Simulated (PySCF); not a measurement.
**Run report: B⁻, atomic calculation**

System: B⁻, configuration 1s2 2s2 2p2, multiplicity 3.
Method: unrestricted B3LYP, dyall-av3z, non-relativistic, point nucleus (PySCF).

**The input**
```python
from pyscf import gto, scf, dft, mp, cc
import basis_set_exchange as bse
mol = gto.M(atom="B 0 0 0", charge=-1, spin=2, symmetry="D2h",
            basis=gto.basis.parse(bse.get_basis("dyall-av3z", elements=["B"], fmt="nwchem")))
mf = dft.UKS(mol, xc="B3LYP")
mf.irrep_nelec = {'Ag': (2, 2), 'B1u': (1, 0), 'B2u': (1, 0)}
mf.kernel()
```

The script is an equivalent of what the driver set up; the driver started from orbitals of its own, so the log can be shorter than this script's would be, and it computed the properties (radii, ⟨L²⟩, response) afterwards. It held the occupations shell by shell, which the script's counts by irreducible representation don't always enforce.

**Log (extracts)**
```
damping factor = 0
level_shift factor = 0
DIIS = <class 'pyscf.scf.diis.CDIIS'>
diis_start_cycle = 1
diis_space = 10
diis_damp = 0
SCF conv_tol = 1e-09
SCF conv_tol_grad = None
number electrons alpha = 4  beta = 2
XC functionals = B3LYP
    P. J. Stephens, F. J. Devlin, C. F. Chabalowski, and M. J. Frisch.,  J. Phys. Chem. 98, 11623 (1994)
cycle= 1 E= -24.6831552610052  delta_E= -0.0061  |g|= 0.00872  |ddm|= 0.169
cycle= 2 E= -24.6832192236946  delta_E= -6.4e-05  |g|= 0.0045  |ddm|= 0.0406
cycle= 3 E= -24.6832064714363  delta_E= 1.28e-05  |g|= 0.00536  |ddm|= 0.0182
cycle= 4 E= -24.6832494351039  delta_E= -4.3e-05  |g|= 0.000184  |ddm|= 0.014
cycle= 5 E= -24.6832495041312  delta_E= -6.9e-08  |g|= 3.46e-05  |ddm|= 0.000702
cycle= 6 E= -24.68324950605  delta_E= -1.92e-09  |g|= 3.35e-06  |ddm|= 0.000116
cycle= 7 E= -24.6832495060762  delta_E= -2.62e-11  |g|= 3.93e-07  |ddm|= 1.38e-05
converged SCF energy = -24.6832495060762  <S^2> = 2.0034377  2S+1 = 3.0022909
```

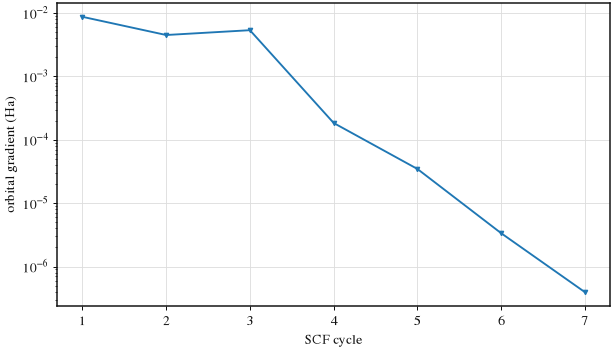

Fig. 1: Convergence: orbital gradient against the SCF cycle. The residual falls almost steadily, with no more than small rises or pauses. It goes from 0.0087 to 3.9×10⁻⁷ in 7 steps.

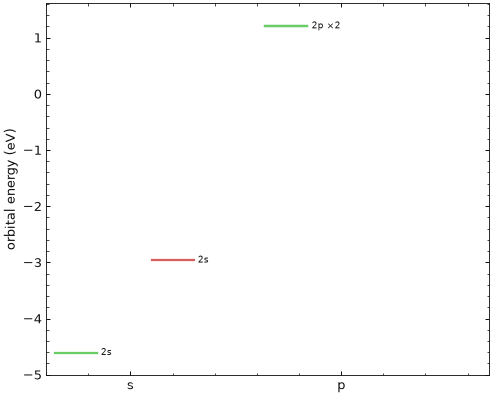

Fig. 2: Orbital energies of the mean field, from the top down to −4.61 eV, by angular momentum, α spin at the left of each column and β at the right; ×n counts the orbitals under one label. The highest filled orbital is 2p α at 1.21 eV, the lowest empty one p α at 2.61 eV. A filled level above zero isn't a property of the atom (see the remarks).

**Results in brief**

| quantity | value |
| --- | --- |
| outcome | converged; a filled orbital lies above zero |
| total energy | −24.683250 hartree |
| kinetic energy | 24.566328 hartree |
| ⟨S²⟩ | 2.003 |
| ⟨L²⟩ | 2.01 |
| SCF iterations | 7 |
| hardware | 1 CPU thread, shared host |
| CPU time | 0.76 s (integrals apart) |

**Remarks**

The highest filled orbital (2p, 1.21 eV) lies above zero. That is common for anions, where the functional's self-interaction leaves the outer electrons unbound; only the finite basis holds them, so such levels depend on it.
